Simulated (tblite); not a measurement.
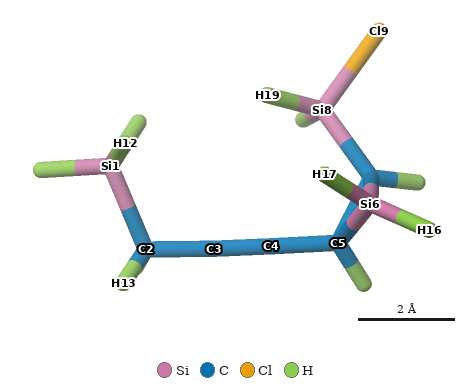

Figure 1. The structure (stick view, seen at a tilt; atoms are numbered from 1 in the order of the input).

Run report: C$_{5}$H$_{11}$ClSi$_{3}$, frequency calculation

The run: frequency calculation of C$_{5}$H$_{11}$ClSi$_{3}$. Method and program: GFN2-xTB harmonic vibrations, gas phase (tblite 0.8.0).

It belongs to a series of runs on one base structure; here: H on C replaced by CH2SiH3.

The input
```
{"job": {"kind": "ir", "xc": "GFN2-xTB", "basis": "xTB"}, "charge": 0, "multiplicity": 1}
Si     2.853601     1.256115    -0.561771
C      2.550976    -0.595339    -0.924324
C      1.162128    -0.931592    -0.721563
C      0.000119    -1.178851    -0.535986
C     -1.379470    -1.453588    -0.323592
Si    -2.710532    -0.373195    -1.138012
C     -2.150646    -0.539395     0.663495
Si    -1.189923     0.783138     1.587694
Cl    -2.555374     1.890153     2.603082
H      2.537589     1.531063     0.840036
H      4.265128     1.546936    -0.830674
H      2.002775     2.060951    -1.440490
H      2.833107    -0.829030    -1.954508
H      3.172989    -1.212799    -0.270594
H     -1.580470    -2.514956    -0.204916
H     -3.951206    -1.025408    -1.521843
H     -2.271424     0.776435    -1.905236
H     -2.827548    -1.099431     1.304584
H     -0.491503     1.696533     0.687099
H     -0.275463     0.222938     2.583276
```

The first line tells a small driver script what to run in tblite; the rest is the geometry in Å.

Hardware: 1 CPU thread, shared host.

Run as:
```bash
OMP_NUM_THREADS=1 python <driver script> task.json out
```

What the program printed
```
mode    cm-1     km/mol
  1      16.8      0.13
  2      35.9      1.46
  3      45.8      0.48
  4      73.3      0.67
  5      93.4      1.90
  6     120.2      0.86
  7     135.7      2.58
  8     176.0      0.97
  9     211.2      2.74
 10     249.0      2.72
 11     322.0      5.14
 12     352.4      0.57
 13     410.2      0.90
 14     443.7      9.27
 15     463.7     32.35
 16     476.3     44.93
 17     496.4     29.22
 18     501.8     72.54
 19     527.5    166.05
 20     539.4     59.77
 21     570.3     14.63
 22     657.1     23.46
 23     693.0     55.12
 24     697.8    369.75
 25     721.6     22.24
 26     726.8    171.24
 27     753.3     81.62
 28     760.7      5.83
 29     779.0    295.07
 30     787.2    294.52
 31     789.4    315.97
 32     793.0    174.57
 33     872.3     38.53
 34     911.1     19.81
 35     971.6     20.86
 36    1043.8     44.45
 37    1112.2      4.96
 38    1176.7     15.78
 39    1193.5     68.88
 40    1213.7     47.72
 41    1303.6     69.87
 42    1441.8      1.01
 43    2239.4    190.53
 44    2246.0    492.66
 45    2262.1    329.23
 46    2270.0    307.69
 47    2275.7     60.73
 48    2346.8    272.01
 49    2375.7    287.64
 50    2377.0     27.83
 51    2934.1     38.60
 52    2951.5     59.97
 53    2978.0     20.91
 54    2991.0     51.74
```

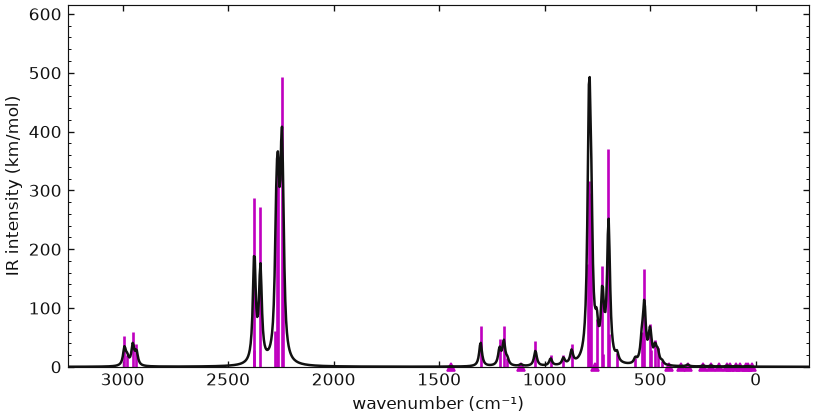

Figure 2. Harmonic infrared spectrum, unscaled: sticks (degenerate modes added up, dark ones marked on the axis) with a Lorentzian envelope of 16 cm⁻¹ full width, scaled to the tallest stick. 54 modes from 17 to 2991 cm⁻¹, none imaginary. The strongest line is at 2246 cm⁻¹ (493 km/mol).

Key numbers

| quantity | value |
| --- | --- |
| outcome | converged |
| total energy | −707.1794 eV |
| zero-point energy | 79.9240 kcal/mol |
| wall time | 2.3 s |
| peak memory | 0.18 GiB |

Hardware: one thread of Arm Neoverse N1. The machine was shared with other jobs.
